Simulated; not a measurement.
```sh
dft run in.yaml --threads 2 --pin off --events-out ev --progress --plain --max-ram 4352MiB
```

```yaml
crystal:
  periodic: [false, false, false]
  atoms:
    - {symbol: C, position_ang: [0.489383, -0.047742, 0.428777]}
    - {symbol: C, position_ang: [-0.133900, 0.641033, 1.223166]}
    - {symbol: Al, position_ang: [-1.684799, 0.772884, -0.261190]}
    - {symbol: C, position_ang: [1.234480, -0.860371, -0.495971]}
    - {symbol: H, position_ang: [-1.458386, 0.034154, -1.615792]}
    - {symbol: H, position_ang: [-2.732815, 1.658972, 0.480914]}
    - {symbol: H, position_ang: [-0.398340, 1.184505, 2.112488]}
    - {symbol: H, position_ang: [1.471044, -0.311903, -1.409808]}
    - {symbol: H, position_ang: [2.175333, -1.126532, 0.000846]}
    - {symbol: H, position_ang: [0.701057, -1.781458, -0.738723]}
basis:
  gaussian: {orbitals: def2-TZVPP}
total_charge: 1
hamiltonian: {xc: pbe, dispersion: d4}
```

Describe the molecule in this file.

It has 10 atoms: 3 carbon, 6 hydrogen and 1 aluminium (C3H6Al(+)). This geometry has Cs symmetry. Coordination: 1 C linear; 1 C T-shaped; 1 Al trigonal planar; 1 C tetrahedral.

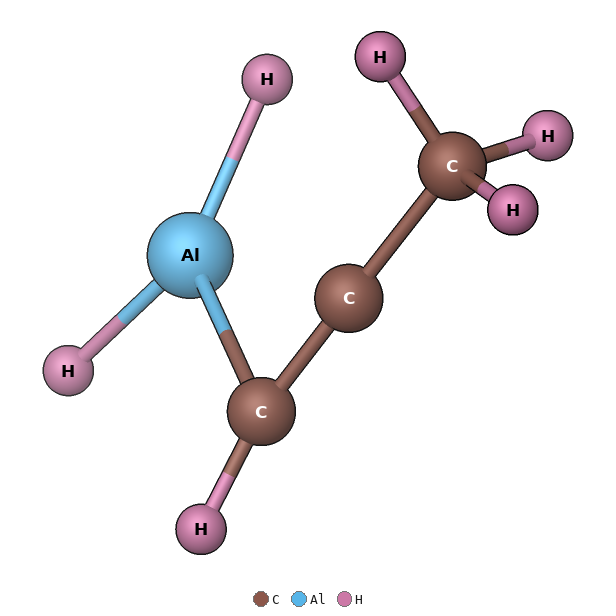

Time and hardware: the PBE-D4/def2-TZVPP run behind this (10 atoms in its input) took 2.9 s of wall time on 2 threads of Intel Xeon Platinum 8259CL. The host was shared, and the program was a development build.
